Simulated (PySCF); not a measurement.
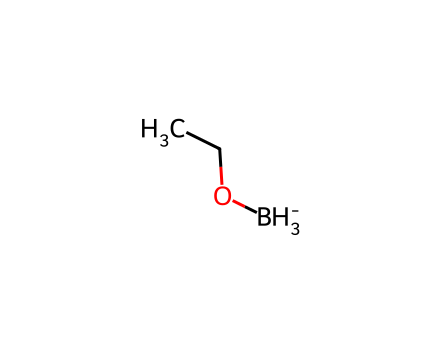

State: charge −1, singlet. The geometry was computed by an optimisation with GFN2-xTB. No frequency run is at hand to confirm it as a minimum. Properties computed with CAM-B3LYP/def2-SVPD, gas phase (PySCF 2.14.0).

Computed properties:

The species is C₂H₈BO⁻ (`[BH3-]OCC`).
- HOMO energy (Kohn–Sham orbital): −2.60 eV
- mean static polarisability: 62.0 bohr³

The geometry is semi-empirical. Around B such bond lengths and angles can be off by a tenth of an ångström or more and by several degrees, and values that hang on the shape move with them.

The TDDFT CAM-B3LYP/def2-SVPD run behind this (12 atoms in its input) took 16 s on one thread of Arm Neoverse V1, with a peak memory of 0.59 GiB. The host was shared with other jobs.
